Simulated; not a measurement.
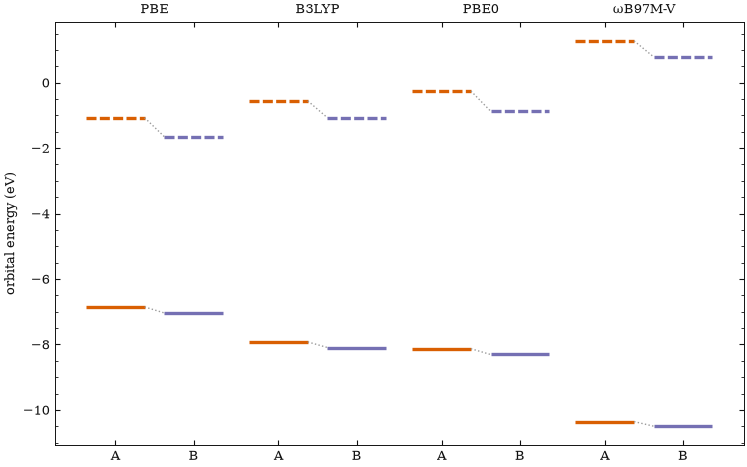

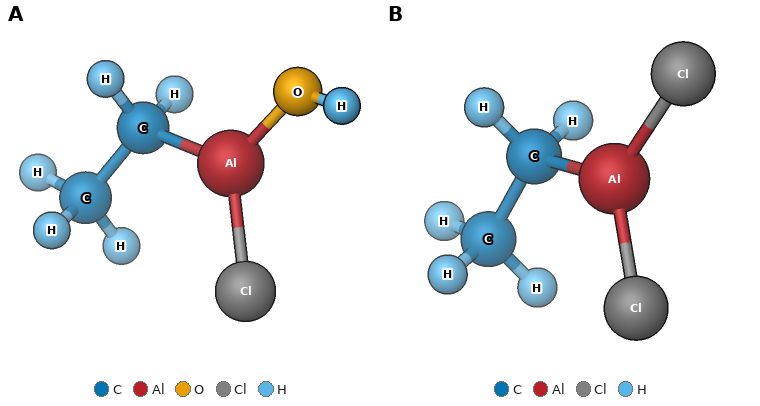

One change: A, C₂H₆AlClO (SMILES C[CH2][Al]([OH])[Cl]), becomes B, C₂H₅AlCl₂ (SMILES C[CH2][Al]([Cl])[Cl]). OH on Al is replaced by Cl. HOMO (solid) and LUMO (dashed) computed in def2-TZVPP at PBE0-D4/def2-TZVP geometries, both minima by their frequencies, gas phase. Empty levels above zero depend strongly on the basis.

> What does the change do to HOMO and LUMO?

PBE: the HOMO falls by 0.18 eV, the LUMO falls by 0.57 eV, and the separation goes from 5.78 to 5.39 eV. B3LYP: the HOMO falls by 0.17 eV, the LUMO falls by 0.51 eV, and the separation goes from 7.37 to 7.02 eV. PBE0: the HOMO falls by 0.18 eV, the LUMO falls by 0.61 eV, and the separation goes from 7.88 to 7.44 eV. ωB97M-V: the HOMO falls by 0.14 eV, the LUMO falls by 0.49 eV, and the separation goes from 11.63 to 11.28 eV.

> Do the functionals agree on the effect?

They agree on the direction for both levels; the HOMO shift lies between −0.18 and −0.14 eV and the LUMO shift between −0.61 and −0.49 eV, while the separations themselves differ by up to 5.9 eV between functionals.

Known limits of this run: one conformer of each flexible molecule.
